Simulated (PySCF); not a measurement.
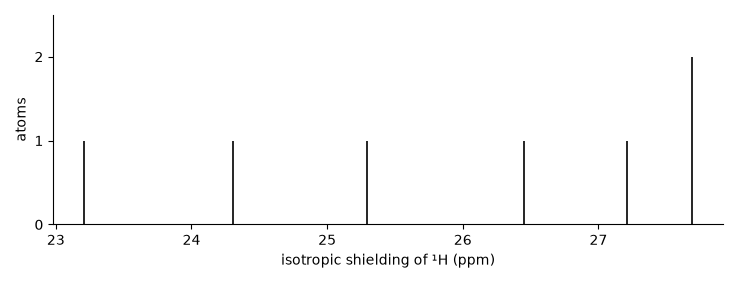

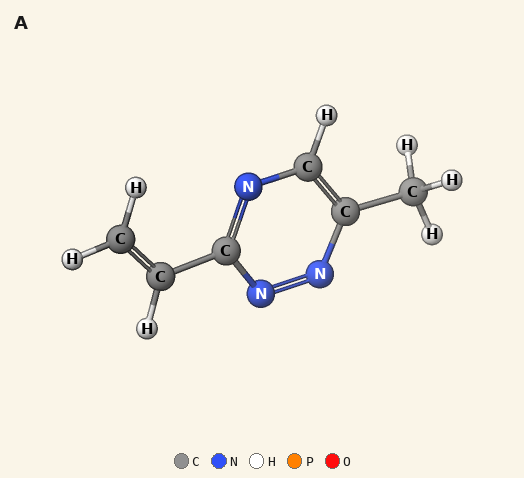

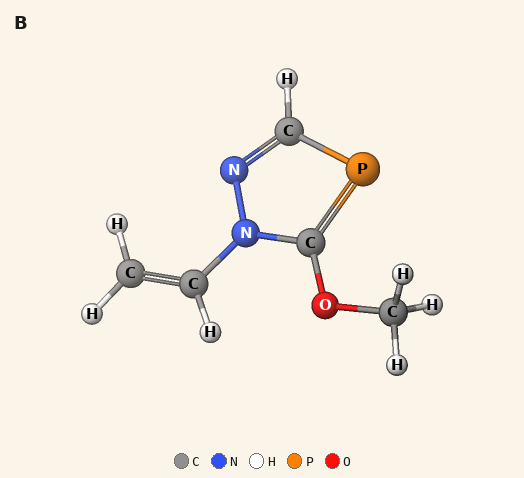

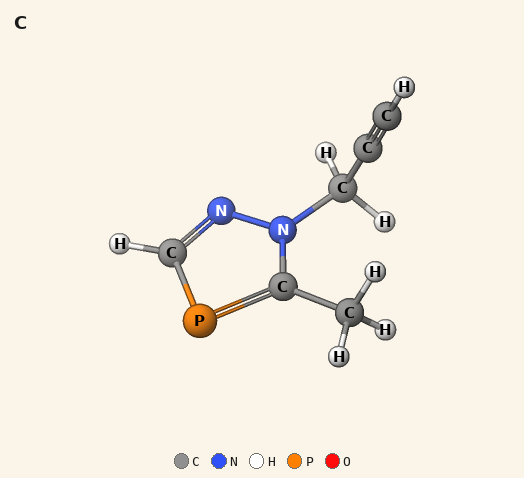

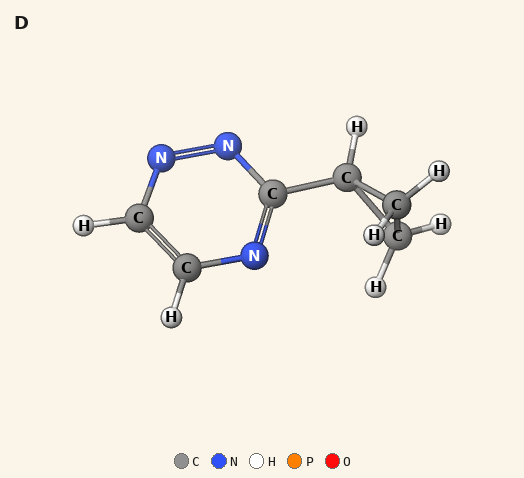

The sticks are computed shieldings of one of the molecules, for one fixed geometry (GFN2-xTB) with near-equal lines merged to their mean. Low shielding means a high chemical shift. Method: GIAO PBE0/pcSseg-1 NMR shielding, non-relativistic, gas phase (PySCF 2.14.0).

Which molecule gives this pattern?

B, `C=Cn1ncpc1OC`. Its 7 H atoms give lines at 23.20, 24.31, 25.30, 26.45, 27.21, 27.69 (2 atoms) ppm.

The geometry is semi-empirical. Around P such bond lengths and angles can be off by a tenth of an ångström or more and by several degrees, and values that hang on the shape move with them.

Run times: 4 timed runs behind this (PBE0/pcSseg-1 NMR shielding; inputs of 16 atoms) took 75 s to 1.7 min of wall time each, on one thread (processor not recorded).
